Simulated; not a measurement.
K$_{8}$Nb$_{8}$AlO$_{24}$: single-point calculation (part 1 of 2)

The run: single-point calculation of K$_{8}$Nb$_{8}$AlO$_{24}$ (defect cell, 41 atoms in the cell). Method and program: DFT, HSE06, PAW, plane waves (unnamed code).

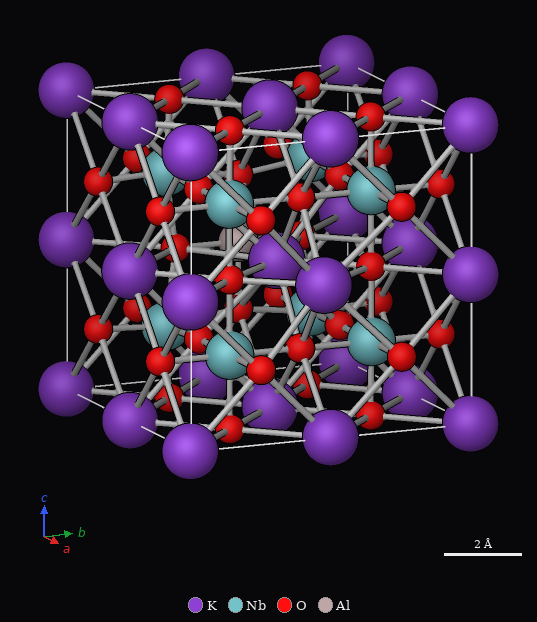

The input geometry (ball-and-stick view of the cell of the calculation, seen slightly off an axis).

The input
```yaml
crystal:
  lattice:
    - [7.972960, 0.000000, 0.000000]
    - [0.000000, 7.972960, 0.000000]
    - [0.000000, 0.000000, 7.972960]
  atoms:
    - { symbol: K, position: [0.994092, 0.999034, 0.999981] }
    - { symbol: K, position: [0.994991, 0.999099, 0.500061] }
    - { symbol: K, position: [0.994959, 0.499238, 0.000112] }
    - { symbol: K, position: [0.942651, 0.498524, 0.499350], spin: 0.143 }
    - { symbol: K, position: [0.505575, 0.000232, 0.000710] }
    - { symbol: K, position: [0.504580, 0.000233, 0.500897] }
    - { symbol: K, position: [0.504604, 0.500101, 0.000633] }
    - { symbol: K, position: [0.557033, 0.500827, 0.501698], spin: 0.143 }
    - { symbol: Nb, position: [0.249289, 0.240610, 0.241321] }
    - { symbol: Nb, position: [0.249863, 0.241717, 0.758241] }
    - { symbol: Nb, position: [0.249764, 0.757486, 0.242396] }
    - { symbol: Nb, position: [0.250385, 0.758570, 0.759278] }
    - { symbol: Nb, position: [0.749289, 0.247494, 0.248286] }
    - { symbol: Nb, position: [0.750021, 0.246132, 0.753998] }
    - { symbol: Nb, position: [0.749622, 0.753215, 0.247060] }
    - { symbol: Nb, position: [0.750389, 0.751833, 0.752767] }
    - { symbol: O, position: [0.249793, 0.253009, 0.000437] }
    - { symbol: O, position: [0.249974, 0.275682, 0.500328], spin: 0.143 }
    - { symbol: O, position: [0.249750, 0.746198, 0.000173] }
    - { symbol: O, position: [0.249636, 0.723445, 0.500278], spin: 0.143 }
    - { symbol: O, position: [0.750018, 0.248450, 0.000652] }
    - { symbol: O, position: [0.749397, 0.247394, 0.500627] }
    - { symbol: O, position: [0.749665, 0.750817, 0.000061] }
    - { symbol: O, position: [0.750221, 0.751970, 0.499982] }
    - { symbol: O, position: [0.001090, 0.249016, 0.249980] }
    - { symbol: O, position: [0.001387, 0.248117, 0.751496] }
    - { symbol: O, position: [0.001179, 0.750696, 0.248629] }
    - { symbol: O, position: [0.001495, 0.749860, 0.750660] }
    - { symbol: O, position: [0.498094, 0.249412, 0.249944] }
    - { symbol: O, position: [0.498448, 0.248543, 0.752030] }
    - { symbol: O, position: [0.498205, 0.751287, 0.249170] }
    - { symbol: O, position: [0.498528, 0.750297, 0.750674] }
    - { symbol: O, position: [0.249837, 0.999692, 0.253552] }
    - { symbol: O, position: [0.249697, 0.999538, 0.747047] }
    - { symbol: O, position: [0.249618, 0.499588, 0.276391], spin: 0.143 }
    - { symbol: O, position: [0.250031, 0.499611, 0.724156], spin: 0.143 }
    - { symbol: O, position: [0.749669, 0.999915, 0.249071] }
    - { symbol: O, position: [0.749917, 0.999402, 0.751515] }
    - { symbol: O, position: [0.749277, 0.499944, 0.248081] }
    - { symbol: O, position: [0.750278, 0.499396, 0.752614] }
    - { symbol: Al, position: [0.249861, 0.499567, 0.500271], spin: 0.143 }
  symmetry: { detect: false }
kpoints:
  mp_grid: { grid: [1, 1, 1], shift: [0.25, 0.25, 0.25] }
hamiltonian:
  xc: hse06
magnetization:
  spin_polarized: true
scf:
  occupations: { method: fermi_dirac, width: 0.01 }
output:
  forces: true
  eigenvalues: true
  populations: true
  eigenstates: { kpoints: [[0.25, 0.25, 0.25]], e_range: [-6.0, 6.0], localisation: true }
```

Launch command:
```bash
dft run in.yaml --threads 8 --pin off --max-ram 13300MiB --runs-dir r --events-out ev --progress --plain
```

What the program printed
```
Pseudopotentials: kind: paw
Functional definition: HSE06
  parameter a = 0.25
  parameter omega = 0.11/bohr
  exchange = pbe_x - a*pbe_x_sr(omega) + a*exact_x_sr(omega)
  correlation = pbe_c
Crystal: 41 atoms, lattice volume = 506.826 Å³
Basis set: ecut = 420 eV, 9843 PW (Γ), exchange–correlation on 108×108×108 points (8 copies of the dense FFT grid, shifted against one another)
Bands: 204, of which v1, the nominal top of the filled ones, is band 162 counted from 1 (161 counted from 0)
Symmetry: 1 space group operations
k-points: 1
Non-local potential: K, projectors of the file, l = 0: 3, l = 1: 2, l = 2: 2
Non-local potential: Nb, projectors of the file, l = 0: 3, l = 1: 2, l = 2: 2, l = 3: 1
Non-local potential: O, projectors of the file, l = 0: 2, l = 1: 2, l = 2: 1
Non-local potential: Al, projectors of the file, l = 0: 2, l = 1: 2, l = 2: 1
PAW form: soft (Blöchl's): semilocal exchange-correlation on the pseudo side does not see the compensation charge
PAW frozen core: K, regenerated for the run's functional, and the local potential with it (the file was generated under x = pbe(κ = 0.804, μ = 0.2195149727645171), c = pbe(β = 0.06672455060314922))
PAW frozen core: Nb, regenerated for the run's functional, and the local potential with it (the file was generated under x = pbe(κ = 0.804, μ = 0.2195149727645171), c = pbe(β = 0.06672455060314922))
PAW frozen core: O, regenerated for the run's functional, and the local potential with it (the file was generated under x = pbe(κ = 0.804, μ = 0.2195149727645171), c = pbe(β = 0.06672455060314922))
PAW frozen core: Al, regenerated for the run's functional, and the local potential with it (the file was generated under x = pbe(κ = 0.804, μ = 0.2195149727645171), c = pbe(β = 0.06672455060314922))
PAW one-centre angular grid: K, 110 points (default); XC on 64 Gauss nodes
PAW one-centre angular grid: Nb, 590 points (default); XC on 64 Gauss nodes
PAW one-centre angular grid: O, 110 points (default); XC on 96 Gauss nodes
PAW one-centre angular grid: Al, 110 points (default); XC on 64 Gauss nodes
Initial density: superposition of atomic densities (chi_scale 0.1, normalization cell, long waves kept (reshape's long-wave potential 0.09 eV rms))
Starting moments: Σ|m| = 1.001 μB on 7 of 41 sites
Initial wavefunctions: pseudopotential atomic-orbital guess
Functional: x = pbe(κ = 0.804, μ = 0.2195149727645171), c = pbe(β = 0.06672455060314922), warm-up for x = pbe(κ = 0.804, μ = 0.2195149727645171) + 0.25 (exact − pbe) at short range (hse, ω = 0.20786987370883472 Å⁻¹), c = pbe(β = 0.06672455060314922); HSE06 as pw.x's `hse` composes it (authors' and Libxc's form: `xc: wpbeh`)
iter 1 solved again at ethr=1.41e-2 eV; its pass at ethr=1.00e-1 eV (dr2=4.55e1 eV) is discarded
SCF iter   1: F=—  HF=-62925.474283 eV  |F-HF|=—  |Δ(HF+E_count)|=         —  Δρ=3.82e-2 (↑3.65e-2 ↓3.82e-2)  dr2=4.59e1  dr2_m=7.95e-2  M=0.123 μB ∫|m|=0.201 μB  β_m=0.30  ethr=1.41e-2  ⟨swp⟩=8.0  Hψ=2081  notcnv=0
preconditioner: auto → Kerker (q_TF=auto, 2.531 Å⁻¹)  [metal: Δε(μ)=0.005 eV  Ē_g=13.908 eV  σ=0.010 eV  W_gap=0.12  n_scr=146 (ndim 8)  ℏωp=25.7 eV  f_vac=0.000  D(μ)=50.23/eV (n_scr^D=618)]
spin=Collinear: Kerker preconditioning applied to the charge; magnetization (m = ρ↑ − ρ↓) channel mixes plain (no charge-response kernel on spin).
SCF iter   2: F=—  HF=-62919.817385 eV  |F-HF|=—  |Δ(HF+E_count)|=    5.66e0  Δρ=2.65e-2 (↑2.54e-2 ↓2.65e-2)  dr2=2.41e1  dr2_m=4.22e-2  M=0.212 μB ∫|m|=0.258 μB  β_m=0.30  ethr=1.41e-2  ⟨swp⟩=5.0  Hψ=832  notcnv=0  defer=4
SCF iter   3: F=—  HF=-62916.249243 eV  |F-HF|=—  |Δ(HF+E_count)|=    3.57e0  Δρ=1.71e-2 (↑1.71e-2 ↓1.68e-2)  dr2=6.41e0  dr2_m=2.43e-2  M=0.327 μB ∫|m|=0.358 μB  β_m=0.30  ethr=7.46e-3  ⟨swp⟩=7.0  Hψ=1015  notcnv=0  defer=2
SCF iter   4: F=—  HF=-62915.497614 eV  |F-HF|=—  |Δ(HF+E_count)|=   7.52e-1  Δρ=1.04e-2 (↑9.96e-3 ↓1.04e-2)  dr2=2.76e0  dr2_m=1.75e-2  M=0.528 μB ∫|m|=0.547 μB  β_m=0.30  ethr=1.98e-3  ⟨swp⟩=5.5  Hψ=857  notcnv=0  defer=2
SCF iter   5: F=—  HF=-62915.168113 eV  |F-HF|=—  |Δ(HF+E_count)|=   3.30e-1  Δρ=1.16e-2 (↑1.16e-2 ↓1.08e-2)  dr2=8.41e0  dr2_m=1.82e-2  M=0.757 μB ∫|m|=0.775 μB  β_m=0.30  ethr=8.54e-4  ⟨swp⟩=8.0  Hψ=1180  notcnv=0  defer=2
SCF iter   6: F=—  HF=-62914.875166 eV  |F-HF|=—  |Δ(HF+E_count)|=   2.93e-1  Δρ=5.54e-3 (↑4.71e-3 ↓5.54e-3)  dr2=1.07e0  dr2_m=1.82e-2  M=0.909 μB ∫|m|=0.937 μB  β_m=0.30  ethr=8.54e-4  ⟨swp⟩=4.0  Hψ=828  notcnv=0
SCF iter   7: F=—  HF=-62914.925113 eV  |F-HF|=—  |Δ(HF+E_count)|=   4.99e-2  Δρ=6.12e-3 (↑6.12e-3 ↓6.08e-3)  dr2=1.48e0  dr2_m=1.33e-2  M=0.979 μB ∫|m|=1.014 μB  β_m=0.30  ethr=3.32e-4  ⟨swp⟩=8.0  Hψ=969  notcnv=0
SCF iter   8: F=—  HF=-62914.760247 eV  |F-HF|=—  |Δ(HF+E_count)|=   1.65e-1  Δρ=2.92e-3 (↑2.85e-3 ↓2.92e-3)  dr2=3.10e-1  dr2_m=8.50e-3  M=1.014 μB ∫|m|=1.059 μB  β_m=0.30  ethr=3.32e-4  ⟨swp⟩=5.0  Hψ=860  notcnv=0
Mixer restart at iter 8: flushing history
spin-set hold released at iteration 8 (site moments contracting): the magnetisation degrees of freedom join the quasi-Newton model from the next iteration; the mixer history was flushed
SCF iter   9: F=—  HF=-62914.754555 eV  |F-HF|=—  |Δ(HF+E_count)|=   5.69e-3  Δρ=1.86e-3 (↑1.86e-3 ↓1.70e-3)  dr2=3.85e-2  dr2_m=8.31e-3  M=1.149 μB ∫|m|=1.200 μB  β_m=0.32  ethr=9.60e-5  ⟨swp⟩=4.5  Hψ=841  notcnv=0  defer=8
SCF iter  10: F=—  HF=-62914.760841 eV  |F-HF|=—  |Δ(HF+E_count)|=   6.29e-3  Δρ=1.55e-3 (↑1.55e-3 ↓1.33e-3)  dr2=1.85e-2  dr2_m=5.94e-3  M=1.218 μB ∫|m|=1.282 μB  β_m=0.15  ethr=1.19e-5  ⟨swp⟩=8.0  Hψ=944  notcnv=0
SCF iter  11: F=—  HF=-62914.766642 eV  |F-HF|=—  |Δ(HF+E_count)|=   5.80e-3  Δρ=1.47e-3 (↑1.47e-3 ↓1.45e-3)  dr2=1.88e-2  dr2_m=7.21e-3  M=1.404 μB ∫|m|=1.478 μB  β_m=0.44  ethr=5.74e-6  ⟨swp⟩=3.5  Hψ=817  notcnv=0
SCF iter  12: F=—  HF=-62914.788537 eV  |F-HF|=—  |Δ(HF+E_count)|=   2.19e-2  Δρ=3.61e-3 (↑2.86e-3 ↓3.61e-3)  dr2=8.77e-2  dr2_m=3.63e-2  M=2.438 μB ∫|m|=2.517 μB  β_m=0.59  ethr=5.74e-6  ⟨swp⟩=8.5  Hψ=990  notcnv=0  defer=2  recentre
SCF iter  13: F=—  HF=-62914.790242 eV  |F-HF|=—  |Δ(HF+E_count)|=   1.70e-3  Δρ=3.86e-3 (↑2.96e-3 ↓3.86e-3)  dr2=9.94e-2  dr2_m=3.86e-2  M=2.458 μB ∫|m|=2.542 μB  β_m=0.34  ethr=5.74e-6  ⟨swp⟩=4.0  Hψ=821  notcnv=0
SCF iter  14: F=—  HF=-62914.816137 eV  |F-HF|=—  |Δ(HF+E_count)|=   2.59e-2  Δρ=4.05e-3 (↑3.20e-3 ↓4.05e-3)  dr2=9.68e-2  dr2_m=4.35e-2  M=2.962 μB ∫|m|=3.073 μB  β_m=0.81  ethr=5.74e-6  ⟨swp⟩=6.5  Hψ=926  notcnv=0  defer=2
SCF iter  15: F=—  HF=-62914.777274 eV  |F-HF|=—  |Δ(HF+E_count)|=   3.89e-2  Δρ=2.81e-3 (↑1.92e-3 ↓2.81e-3)  dr2=7.53e-2  dr2_m=1.79e-2  M=1.819 μB ∫|m|=1.910 μB  β_m=0.90  ethr=5.74e-6  ⟨swp⟩=7.5  Hψ=1066  notcnv=0  defer=2
SCF iter  16: F=—  HF=-62914.771792 eV  |F-HF|=—  |Δ(HF+E_count)|=   5.48e-3  Δρ=1.94e-3 (↑1.50e-3 ↓1.94e-3)  dr2=2.73e-2  dr2_m=9.73e-3  M=1.487 μB ∫|m|=1.586 μB  β_m=0.95  ethr=5.74e-6  ⟨swp⟩=2.5  Hψ=792  notcnv=0  defer=1
SCF iter  17: F=—  HF=-62914.764131 eV  |F-HF|=—  |Δ(HF+E_count)|=   7.66e-3  Δρ=1.62e-3 (↑1.27e-3 ↓1.62e-3)  dr2=2.15e-2  dr2_m=6.57e-3  M=1.117 μB ∫|m|=1.200 μB  β_m=0.98  ethr=5.74e-6  ⟨swp⟩=7.0  Hψ=898  notcnv=0  defer=1
SCF iter  18: F=—  HF=-62914.759174 eV  |F-HF|=—  |Δ(HF+E_count)|=   4.96e-3  Δρ=1.69e-3 (↑1.52e-3 ↓1.69e-3)  dr2=1.61e-2  dr2_m=8.16e-3  M=1.027 μB ∫|m|=1.103 μB  β_m=0.98  ethr=5.74e-6  ⟨swp⟩=2.5  Hψ=814  notcnv=0
SCF iter  19: F=—  HF=-62914.754885 eV  |F-HF|=—  |Δ(HF+E_count)|=   4.29e-3  Δρ=2.27e-3 (↑2.27e-3 ↓2.07e-3)  dr2=4.58e-2  dr2_m=1.28e-2  M=0.896 μB ∫|m|=1.184 μB  β_m=0.83  ethr=4.97e-6  ⟨swp⟩=7.5  Hψ=916  notcnv=0  defer=1  recentre
Initial density: handed on by an earlier stage of this run
Starting moments: Σ|m| = 1.001 μB on 7 of 41 sites; this step starts from the density that it was given
Initial wavefunctions: those handed on with the density
Functional: x = pbe(κ = 0.804, μ = 0.2195149727645171) + 0.25 (exact − pbe) at short range (hse, ω = 0.20786987370883472 Å⁻¹), c = pbe(β = 0.06672455060314922); HSE06 as pw.x's `hse` composes it (authors' and Libxc's form: `xc: wpbeh`)
Exchange kernel: α = 0.2500, screened, ω = 0.2079 Å⁻¹, Wigner–Seitz truncation, v(0) = 776.4164 eV·Å³, q-mesh 1×1×1, nearest image of the exchange supercell L = 7.97 Å, pair-density grid 40×40×40, without the augmentation charges, whose exchange is taken in its separable form (sized by the pseudopotential files, 54×54×54 at the most)
Frozen-core exchange: fock
preconditioner: auto → none  [insulator: Δε(μ)=0.378 eV  Ē_g=15.274 eV  σ=0.010 eV  W_gap=1.00  n_scr=146 (ndim 8)  ℏωp=25.7 eV  f_vac=0.016  D(μ)=0.00/eV (n_scr^D=0)]
Mixer restart at iter 10: flushing history
hybrid outer 1: dexx = +4.991e-1 eV, tail = 4.25e-4 eV
preconditioner: auto → none  [insulator: Δε(μ)=0.704 eV  Ē_g=15.014 eV  σ=0.010 eV  W_gap=1.00  n_scr=146 (ndim 8)  ℏωp=25.7 eV  f_vac=0.017  D(μ)=0.00/eV (n_scr^D=0)]
Mixer restart at iter 31: flushing history
hybrid outer 2: dexx = +4.562e-2 eV, tail = 2.11e-2 eV, Δε = 4.18e-2 eV (about 2.11e-1 eV left of the loop's levels), ΔF = 8.26e-2 eV/Å (tail 1.00e1)
preconditioner: auto → none  [insulator: Δε(μ)=0.706 eV  Ē_g=15.016 eV  σ=0.010 eV  W_gap=1.00  n_scr=146 (ndim 8)  ℏωp=25.7 eV  f_vac=0.017  D(μ)=0.00/eV (n_scr^D=0)]
Mixer restart at iter 10: flushing history
hybrid outer 3: dexx = +5.903e-2 eV, tail = inf eV, Δε = 9.81e-2 eV (about 1.75e-1 eV left of the loop's levels), ΔF = 1.56e-1 eV/Å (tail inf)
preconditioner: auto → none  [insulator: Δε(μ)=0.721 eV  Ē_g=15.016 eV  σ=0.010 eV  W_gap=1.00  n_scr=146 (ndim 8)  ℏωp=25.7 eV  f_vac=0.017  D(μ)=0.00/eV (n_scr^D=0)]
hybrid outer 4: dexx = +4.653e-2 eV, tail = 8.88e-4 eV, Δε = 8.80e-2 eV (about 1.74e-1 eV left of the loop's levels), ΔF = 1.62e-1 eV/Å (tail 3.19e-1)
preconditioner: auto → none  [insulator: Δε(μ)=0.717 eV  Ē_g=15.017 eV  σ=0.010 eV  W_gap=1.00  n_scr=146 (ndim 8)  ℏωp=25.7 eV  f_vac=0.017  D(μ)=0.00/eV (n_scr^D=0)]
SCF iter  18: F=—  HF=-62934.499327 eV  |F-HF|=—  |Δ(HF+E_count)|=  7.64e-10  Δρ=2.71e-7 (↑2.26e-7 ↓2.71e-7)  dr2=1.95e-9  dr2_m=1.56e-10  M=1.000 μB ∫|m|=2.095 μB  β_m=0.50  ethr=4.12e-12 (applied; sched 1.00e-12)  ⟨swp⟩=3.0  Hψ=744  notcnv=0
SCF iter  19: F=—  HF=-62934.499327 eV  |F-HF|=—  |Δ(HF+E_count)|=  9.97e-10  Δρ=1.89e-7 (↑1.89e-7 ↓1.66e-7)  dr2=7.37e-10  dr2_m=8.95e-11  M=1.000 μB ∫|m|=2.095 μB  β_m=0.53  ethr=4.06e-12 (applied; sched 1.00e-12)  ⟨swp⟩=3.0  Hψ=733  notcnv=0
SCF iter  20: F=—  HF=-62934.499327 eV  |F-HF|=—  |Δ(HF+E_count)|=  6.91e-10  Δρ=1.50e-7 (↑1.34e-7 ↓1.50e-7)  dr2=4.05e-10  dr2_m=7.48e-11  M=1.000 μB ∫|m|=2.095 μB  β_m=0.77  ethr=4.05e-12 (applied; sched 1.00e-12)  ⟨swp⟩=2.0  Hψ=731  notcnv=0
SCF iter  21: F=—  HF=-62934.499327 eV  |F-HF|=—  |Δ(HF+E_count)|=   1.21e-9  Δρ=2.16e-7 (↑1.52e-7 ↓2.16e-7)  dr2=1.69e-9  dr2_m=4.55e-11  M=1.000 μB ∫|m|=2.095 μB  β_m=0.65  ethr=4.06e-12 (applied; sched 1.00e-12)  ⟨swp⟩=3.0  Hψ=733  notcnv=0  recentre
SCF iter  22: F=—  HF=-62934.499327 eV  |F-HF|=—  |Δ(HF+E_count)|=  4.73e-10  Δρ=1.34e-7 (↑1.34e-7 ↓1.26e-7)  dr2=8.11e-10  dr2_m=2.83e-11  M=1.000 μB ∫|m|=2.095 μB  β_m=0.56  ethr=4.05e-12 (applied; sched 1.00e-12)  ⟨swp⟩=2.0  Hψ=731  notcnv=0
SCF iter  23: F=—  HF=-62934.499327 eV  |F-HF|=—  |Δ(HF+E_count)|=  2.91e-10  Δρ=1.29e-7 (↑1.29e-7 ↓1.23e-7)  dr2=5.93e-10  dr2_m=2.30e-11  M=1.000 μB ∫|m|=2.095 μB  β_m=0.46  ethr=4.05e-12 (applied; sched 1.00e-12)  ⟨swp⟩=2.0  Hψ=731  notcnv=0
SCF iter  24: F=—  HF=-62934.499327 eV  |F-HF|=—  |Δ(HF+E_count)|=  4.80e-10  Δρ=9.10e-8 (↑6.64e-8 ↓9.10e-8)  dr2=1.26e-10  dr2_m=1.94e-11  M=1.000 μB ∫|m|=2.095 μB  β_m=0.51  ethr=4.06e-12 (applied; sched 1.00e-12)  ⟨swp⟩=3.0  Hψ=733  notcnv=0
SCF iter  25: F=—  HF=-62934.499327 eV  |F-HF|=—  |Δ(HF+E_count)|=  2.98e-10  Δρ=7.25e-8 (↑6.48e-8 ↓7.25e-8)  dr2=8.50e-11  dr2_m=1.48e-11  M=1.000 μB ∫|m|=2.095 μB  β_m=0.57  ethr=4.05e-12 (applied; sched 1.00e-12)  ⟨swp⟩=2.0  Hψ=731  notcnv=0
SCF iter  26: F=-62934.499327 eV  HF=-62934.499327 eV  |F-HF|=5.09e-11  |Δ(HF+E_count)|=  3.57e-10  Δρ=5.54e-8 (↑5.54e-8 ↓4.67e-8)  dr2=7.45e-11  dr2_m=5.48e-12  M=1.000 μB ∫|m|=2.095 μB  ethr=4.07e-12 (applied; sched 1.00e-12)  ⟨swp⟩=3.0  Hψ=735  notcnv=0
SCF 6 converged in 26 iterations: F = -62934.499327 eV  dr2 = 7.45e-11
  Residual-converged pass: ⟨swp⟩=3.0  Hψ=838  notcnv=0  max |occ|·‖R‖ = 1.7e-7 eV (tolerance 2.0e-7 eV)  dr2=7.64e-11  dr2_m=5.94e-12  dr2_onsite=2.61e-12  max |Δocc| = 1.9e-25
  greatest PAW one-centre occupation: 1.000 electrons in one spin orbital (limit 2), on the Nb atom at site 14 (counted from 0), in its partial waves of l = 0
hybrid outer 5: dexx = +1.169e-5 eV, tail = 8.32e-8 eV, Δε = 2.13e-3 eV (about 1.12e-3 eV left of the loop's levels), ΔF = 3.95e-3 eV/Å (tail 3.08e-3)
```

The HSE06 single point behind this (41 atoms in its input) took 5.7 min of wall time on 8 threads of Intel Xeon 6975P-C. The host was shared, and the unnamed code was a development build.
